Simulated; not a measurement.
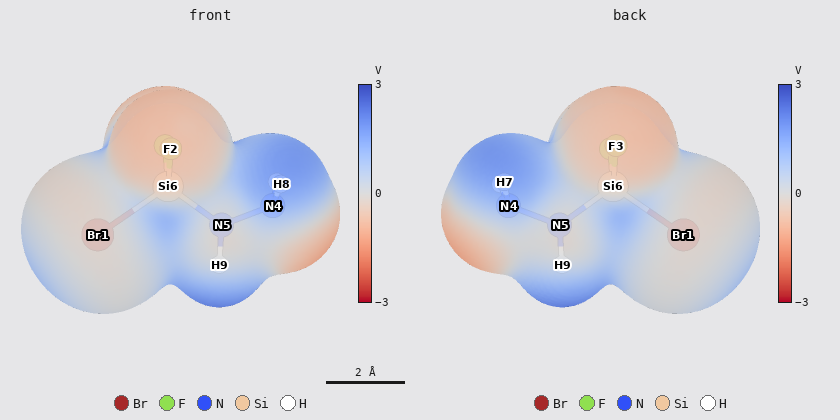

Figure 1: BrF2H3N2Si (SMILES NN[Si](F)(F)Br). The molecular electrostatic potential painted on the density surface at 0.002 e/bohr³, seen from the front and from behind; the colour scale runs from red (negative) to blue (positive).

Geometry: PBE-D3(BJ)/def2-SVP.

All numbers below come from isolated molecule in a Gaussian basis; Kohn-Sham density functional theory, functional PBE0.

```xyz
9

Br   -0.4840    4.4320   -0.8272
F     0.6685    2.9736    1.7352
F     1.7050    2.1766   -0.4498
N    -0.6831    0.0994    0.6580
N    -0.8767    1.3829    0.0990
Si    0.2802    2.6326    0.1917
H     0.1490   -0.3451    0.2460
H    -0.5288    0.1744    1.6730
H    -1.7762    1.5016   -0.3723
```

Describe the electrostatic potential map.

The most negative region (about −1.1 V, or −25 kcal/mol for a unit charge) lies over N4, the most positive (about +2.1 V, or +48 kcal/mol for a unit charge) over H9. Br1 shows a σ-hole: about +0.9 V, or +21 kcal/mol for a unit charge at the tip opposite its bond, against about −0.1 V on its flanks. N4 is a likely acceptor of a hydrogen bond.

The run behind this (9 atoms in its input) took 9 s (wall time) on 2 threads of Intel Xeon Platinum 8375C (Ice Lake). Launch command: `dft run input.yaml --threads 2 --pin off --max-ram 4350MiB --events-out events.jsonl --progress --plain --runs-dir runs`. The host was shared with other jobs. The program was a development build.
